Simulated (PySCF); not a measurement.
# Atomic calculation for Cs

Cs, configuration 1s2 2s2 2p6 3s2 3p6 3d10 4s2 4p6 4d10 5s2 5p6 6p1, multiplicity 2. Computed at this level: unrestricted PW91, x2c-TZVPPall, spin-free X2C-1e, Gaussian nucleus (PySCF).

**Log (extracts)**
```
damping factor = 0
level_shift factor = 0
DIIS = <class 'pyscf.scf.diis.CDIIS'>
diis_start_cycle = 1
diis_space = 10
diis_damp = 0
SCF conv_tol = 1e-09
SCF conv_tol_grad = None
number electrons alpha = 28  beta = 27
XC functionals = PW91,PW91
    J. P. Perdew. In P. Ziesche and H. Eschrig, editors, Proceedings of the 75. WE-Heraeus-Seminar and 21st Annual International Symposium on Electronic Structure of Solids, 11. Berlin, 1991. Akademie Verlag.
    J. P. Perdew, J. A. Chevary, S. H. Vosko, K. A. Jackson, M. R. Pederson, D. J. Singh, and C. Fiolhais.,  Phys. Rev. B 46, 6671 (1992)
    J. P. Perdew, J. A. Chevary, S. H. Vosko, K. A. Jackson, M. R. Pederson, D. J. Singh, and C. Fiolhais.,  Phys. Rev. B 48, 4978 (1993)
    J. P. Perdew. In P. Ziesche and H. Eschrig, editors, Proceedings of the 75. WE-Heraeus-Seminar and 21st Annual International Symposium on Electronic Structure of Solids, 11. Berlin, 1991. Akademie Verlag.
    J. P. Perdew, J. A. Chevary, S. H. Vosko, K. A. Jackson, M. R. Pederson, D. J. Singh, and C. Fiolhais.,  Phys. Rev. B 46, 6671 (1992)
    J. P. Perdew, J. A. Chevary, S. H. Vosko, K. A. Jackson, M. R. Pederson, D. J. Singh, and C. Fiolhais.,  Phys. Rev. B 48, 4978 (1993)
cycle= 1 E= -7786.66562862366  delta_E= -0.0117  |g|= 0.0335  |ddm|= 0.403
cycle= 2 E= -7786.66586642098  delta_E= -0.000238  |g|= 0.023  |ddm|= 0.118
cycle= 3 E= -7786.66602866861  delta_E= -0.000162  |g|= 0.00434  |ddm|= 0.0482
cycle= 4 E= -7786.66603207538  delta_E= -3.41e-06  |g|= 0.000355  |ddm|= 0.00857
cycle= 5 E= -7786.66603235158  delta_E= -2.76e-07  |g|= 6.02e-05  |ddm|= 0.00384
cycle= 6 E= -7786.66603237692  delta_E= -2.53e-08  |g|= 1.43e-06  |ddm|= 0.00181
cycle= 7 E= -7786.66603237693  delta_E= -8.19e-12  |g|= 2.69e-07  |ddm|= 1.72e-05
converged SCF energy = -7786.66603237693  <S^2> = 0.75000924  2S+1 = 2.0000092
```

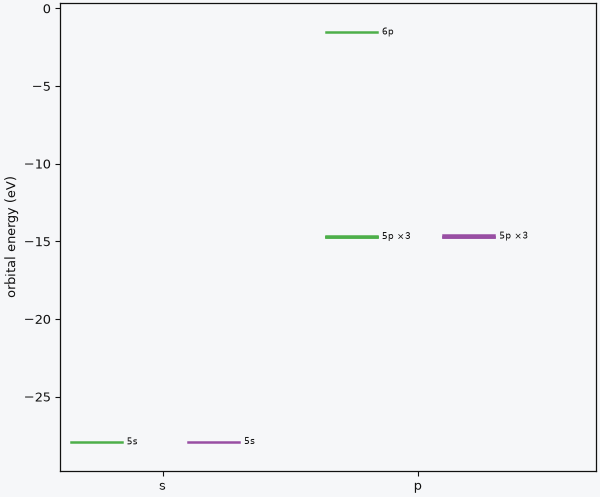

Figure 1. Orbital energies of the mean field, from the top down to −27.9 eV, by angular momentum, α spin at the left of each column and β at the right; ×n counts the orbitals under one label. Empty levels that the record names by l alone aren't drawn. The highest filled orbital is 6p α at −1.52 eV, the lowest empty one s α at −2.72 eV.

**Input file**
```python
from pyscf import gto, scf, dft, mp, cc
import basis_set_exchange as bse
mol = gto.M(atom="Cs 0 0 0", charge=0, spin=1, symmetry="D2h",
            basis=gto.basis.parse(bse.get_basis("x2c-TZVPPall", elements=["Cs"], fmt="nwchem")),
            nucmod="G")
mf = dft.UKS(mol, xc="PW91,PW91").sfx2c1e()
mf.irrep_nelec = {'Ag': (9, 9), 'B1g': (2, 2), 'B2g': (2, 2), 'B3g': (2, 2), 'B1u': (4, 4), 'B2u': (5, 4), 'B3u': (4, 4)}
mf.kernel()
```

The script is an equivalent of what the driver set up; the driver started from orbitals of its own, so the log can be shorter than this script's would be, and it computed the properties (radii, ⟨L²⟩, response) afterwards. It held the occupations shell by shell, which the script's counts by irreducible representation don't always enforce.

**Key numbers**

- outcome: converged
- total energy: −7786.6660 hartree
- ⟨S²⟩: 0.750
- ⟨L²⟩: 2.01
- SCF iterations: 7
- hardware: 1 CPU thread, shared host
- CPU time: 1.5 s (integrals apart)

**Notes**

The driver held the occupations shell by shell, and empty s levels lie below the filled 6p. This is not the ground configuration of the species.
